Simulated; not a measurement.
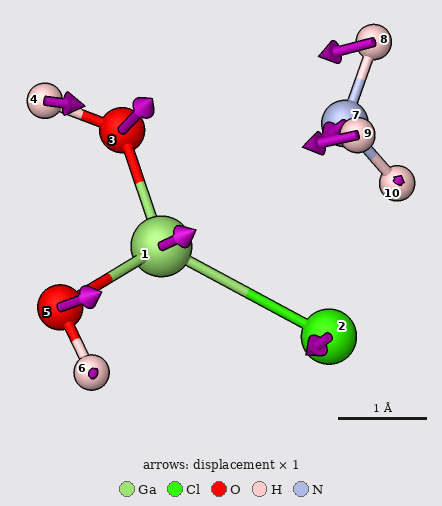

This is a relaxation of GaNH5O2Cl. The starting structure is drawn; purple arrows show the displacements, at their true length. The two geometries are superimposed by the best rigid fit.

Style: ball-and-stick. Shown at a tilt.

The run was meant to prepare an end point of a later path (reaction) calculation, from a guessed geometry; whether the relaxed structure still is that end point isn't judged here.

The calculation used RKS PBE0-D4/def2-SVP. Settings: no spin polarisation; force threshold 0.03 eV/Å; at most 50 steps.

Q: What did the optimiser do to the structure, and how much energy did it gain?

A: After 10 accepted moves (11 points after the start) the energy has fallen by 23.2 kcal/mol. Largest force component: 0.92 eV/Å at the start, 0.027 eV/Å at the end. The line search rejected the trial step at point 8 of the run, counted from 0. The atom that moves furthest after the best rigid fit is O3 (0.80 Å). Largest moves by element: O 0.80 Å, H 0.76 Å, Ga 0.59 Å, N 0.47 Å, Cl 0.46 Å. Near-neighbour distances that change, for instance: Ga1–N7 3.108 → 2.060 Å, Ga1–O3 1.770 → 1.799 Å, Ga1–Cl2 2.214 → 2.186 Å, N7–H10 1.037 → 1.020 Å. New bonds form, among them: Ga1–N7 (3.11 → 2.06 Å). Among the angles between lasting bonds that change: Cl2–Ga1–O5 120.0° → 115.1°, Ga1–O3–H4 112.0° → 114.9°, O3–Ga1–O5 121.7° → 119.4°. Among other motions, groups turn about Ga1–O3 by about 85°, Ga1–O5 by about 30°. Cost: 30 s on 4 threads of Arm Neoverse V1 (shared host), peak memory 0.3 GiB.

Limits of the set-up: the start holds two separate molecules, 2.6 Å apart at their closest, whose relative position is a soft coordinate.
